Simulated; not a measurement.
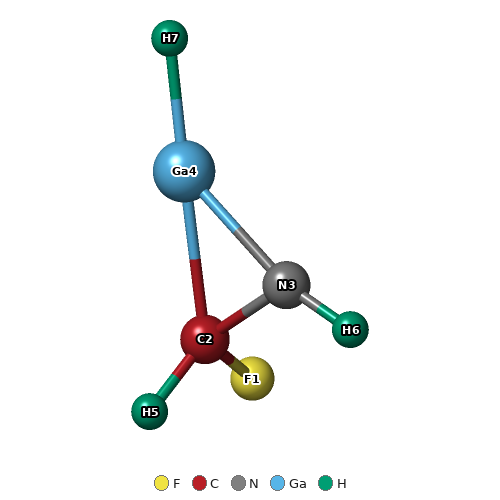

The system is CH₃FGaN (SMILES F[CH]1[NH][GaH]1) with the probe H2O; the picture shows it without the atoms that are moved over the map. The probe is moved over a plane parallel to the molecule's main plane, 3.81 Å above it. Coordinates scanned: (1) x of the probe's O atom; (2) y of the probe's O atom. Nothing is relaxed (molecule and probe rigid, the probe upright with O nearest the plane). Grid: 21 × 17 points. Points are written as (first, second). All energies are given in kcal/mol relative to the lowest grid point. The calculation used an electronic-structure code, RKS PBE0-D4/def2-SVPD.

Range: x of the probe's O atom from −4.20 to 4.20 Å; y of the probe's O atom from −3.36 to 3.36 Å.

Question: What will the energy surface look like?

Answer: The lowest grid point is at (−1.68 Å, −0.42 Å). No other kind of well shows on this grid. The highest grid point, (4.20 Å, −1.68 Å), lies 2.65 kcal/mol above the lowest. Fitted over the points near the minimum, the curvatures are about 0.024 and 0.04 eV/Å² along the soft and the stiff direction.

```
y of the probe's O atom ↓, x of the probe's O atom →  −4.20  −3.36  −2.52  −1.68  −0.84  0.00  0.84  1.68  2.52  3.36  4.20
                                                2.94   2.00   1.94   1.89   1.84   1.74  1.59  1.58  1.80  2.11  2.33  2.44
                                                2.10   1.84   1.69   1.58   1.51   1.36  1.12  1.09  1.43  1.94  2.32  2.49
                                                1.26   1.64   1.34   1.09   0.94   0.82  0.69  0.71  1.08  1.75  2.30  2.53
                                                0.42   1.43   0.97   0.53   0.32   0.37  0.60  0.71  1.00  1.69  2.31  2.57
                                               −0.42   1.31   0.73   0.18   0.00   0.30  0.75  0.98  1.26  1.89  2.42  2.62
                                               −1.26   1.30   0.74   0.22   0.12   0.53  1.00  1.29  1.66  2.18  2.55  2.65
                                               −2.10   1.42   0.97   0.59   0.56   0.95  1.40  1.73  2.07  2.41  2.61  2.65
                                               −2.94   1.60   1.30   1.07   1.09   1.39  1.77  2.08  2.33  2.52  2.61  2.61
```

The table holds every second grid line.

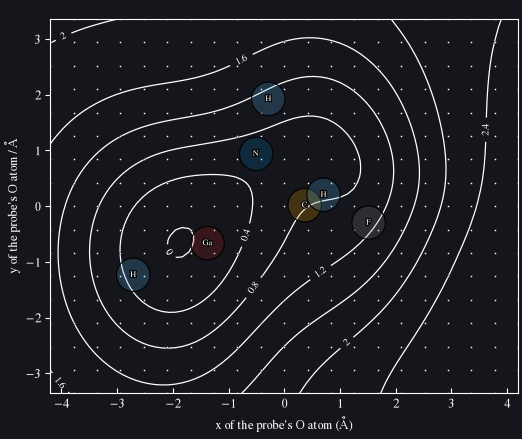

The picture shows contour lines labelled in kcal/mol, dots at the grid points, labelled circles for the molecule's atoms, projected on the plane. Between grid points the surface is interpolated.

Each point was launched as `dft run input.yaml --threads 1 --pin off --max-ram 2560MiB --backend cpu --events-out ev --progress --plain --runs-dir out`. The whole map (357 points run) took 26 min on 1 thread of AMD EPYC 9R45 (Zen 5) (shared host).
